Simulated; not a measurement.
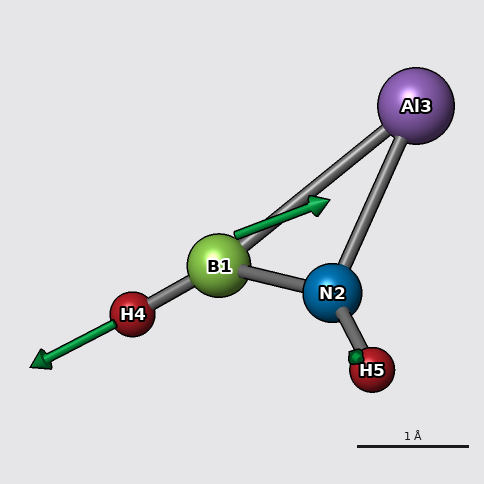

Arrows show the forces on the atoms, 0.08 Å of arrow for 1 eV/Å; forces under a tenth of the largest aren't drawn. Charge 0, doublet. Level of theory: UHF-CCSD(T) (frozen core)/def2-TZVPP.

Q: Which bond do the forces act along most?

A: B1–H4, now 0.943 Å: the forces push its atoms apart, so a first step downhill lengthens it.

List the force components in the frame of the picture (x right, y up, z towards the viewer), in eV/Å.

```csv
atom,Fx,Fy,Fz
B1,10.78,4.11,5.07
N2,0.67,0.41,0.21
Al3,−0.34,−0.53,0.12
H4,−9.76,−5.06,−3.71
H5,−1.35,1.07,−1.69
```

The CCSD(T)/def2-TZVPP run behind this (5 atoms in its input) took 1.8 min on 2 threads of Arm Neoverse V1. The host was shared, so the time is rough. The program was a development build.
